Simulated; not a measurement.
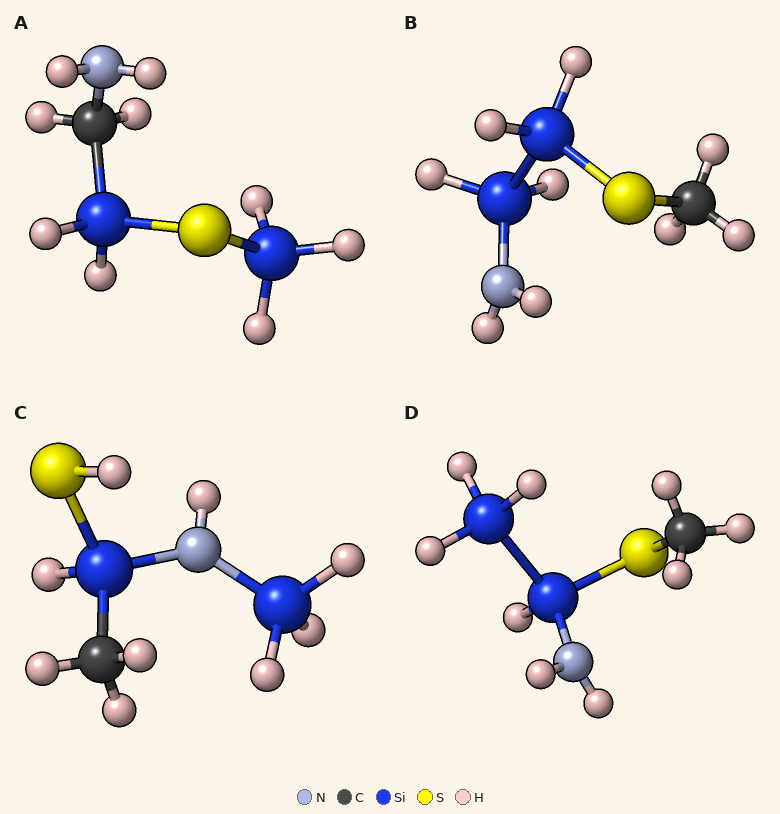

The picture comes from a calculation with the program.

Match each picture to its SMILES.
(1) CS[SiH2][SiH2]N
(2) CS[Si@@H](N)[SiH3]
(3) C[Si@@H](S)N[SiH3]
(4) NC[SiH2]S[SiH3]

Answer. A is (4), B is (1), C is (3), D is (2).

Run times: 4 timed runs behind this took 25 to 92 s of wall time each, on 2 threads of AMD EPYC 7R13, plus one NVIDIA H100 GPU for 2 of the runs. Shared hosts and GPUs; development build.
